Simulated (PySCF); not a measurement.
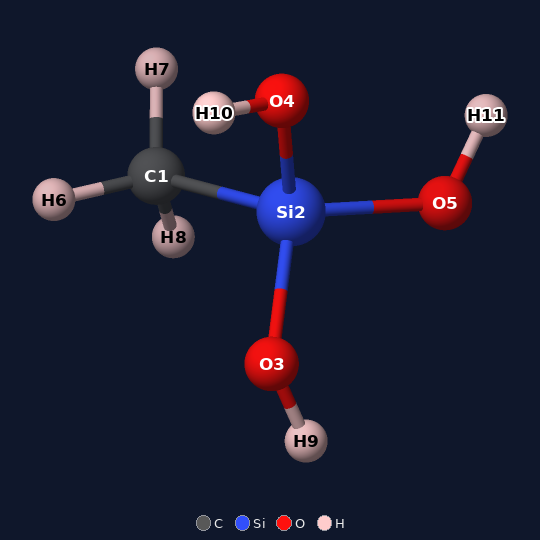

The computed structure is the end point of a GFN2-xTB optimisation. No frequency run is at hand to confirm it as a minimum. Properties computed with B3LYP/pcJ-1 indirect spin-spin coupling, non-relativistic, gas phase (PySCF 2.14.0). Isotopes: 13C, 1H, 17O, 29Si.

Give the spin–spin coupling constants of these pairs, with the number of bonds between them: Si2/O4, Si2/O5, Si2/O3, Si2/H11, Si2/H7, Si2/H8, Si2/H10.

| pair | bonds apart | J (Hz) |
| --- | --- | --- |
| Si2, O4 | 1 | −18.8 |
| Si2, O5 | 1 | −18.8 |
| Si2, O3 | 1 | −18.9 |
| Si2, H11 | 2 | −1.7 |
| Si2, H7 | 2 | 6.8 |
| Si2, H8 | 2 | 6.8 |
| Si2, H10 | 2 | −1.7 |

The geometry is semi-empirical. Around Si such bond lengths and angles can be off by a tenth of an ångström or more and by several degrees, and values that hang on the shape move with them.

Time and hardware: the B3LYP/pcJ-1 indirect spin-spin coupling run behind this (11 atoms in its input) took 18 s on one thread (processor not recorded).
